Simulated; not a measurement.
# ZnCd3SO: the cost of one run

Computed with an electronic-structure code (DFT PBE, scalar-relativistic, plane waves, PAW, unless a step's input says otherwise).

### 1 The structure to begin with

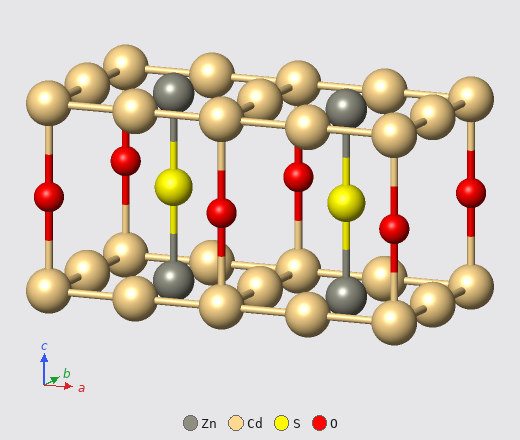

Start, viewed slightly off an axis; zinc grey, cadmium orange, sulfur yellow, oxygen red. 2×1×1 cells are drawn. Atoms on the faces are drawn again on the opposite ones.

Structure file:

```cif
data_structure
_symmetry_space_group_name_H-M 'P 1'
_symmetry_Int_Tables_number 1
_cell_length_a 4.9020
_cell_length_b 4.9020
_cell_length_c 4.9681
_cell_angle_alpha 90.000
_cell_angle_beta 90.000
_cell_angle_gamma 90.000
_cell_volume 119.38
loop_
_atom_site_label
_atom_site_type_symbol
_atom_site_fract_x
_atom_site_fract_y
_atom_site_fract_z
_atom_site_occupancy
Zn1 Zn 0.50000 0.50000 0.00000 1
Cd1 Cd 0.50000 0.00000 0.00000 1
Cd2 Cd 0.00000 0.50000 0.00000 1
Cd3 Cd 0.00000 0.00000 0.00000 1
S1 S 0.50000 0.50000 0.50000 1
O1 O 0.00000 0.00000 0.50000 1
```

A structure generator made this guess: random cell by space group and Wyckoff sites (P4/mmm, No. 123). Lengths come from tabulated atomic sizes and are only a guess.

### 2 Probe: one point on a coarse mesh

Input file input.yaml:

```yaml
crystal:
  lattice:
    - [4.90195098, 0.0, 0.0]
    - [0.0, 4.90195098, 0.0]
    - [0.0, 0.0, 4.96809214]
  atoms:
    - { symbol: Zn, position: [0.5, 0.5, 0.0] }
    - { symbol: Cd, position: [0.5, 0.0, 0.0] }
    - { symbol: Cd, position: [0.0, 0.5, 0.0] }
    - { symbol: Cd, position: [0.0, 0.0, 0.0] }
    - { symbol: S, position: [0.5, 0.5, 0.5] }
    - { symbol: O, position: [0.0, 0.0, 0.5] }
basis:
  ecutwfc: 420
kpoints:
  mp_grid: { grid: [4, 4, 4] }
hamiltonian:
  xc: pbe
scf:
  occupations: { method: gaussian, width: 0.1 }
  lower_state_search: "off"
output:
  forces: true
  stress: true
  eigenvalues: true
```

Run with:

```console
dft run input.yaml --threads 1 --pin off --max-ram 2560MiB --backend cpu --events-out ev --progress --plain --runs-dir out
```

What time and memory should one allow on 1 thread of Intel Xeon 6975P-C (Granite Rapids), shared host?

About 3.9 s, with a peak of 0.48 GiB.
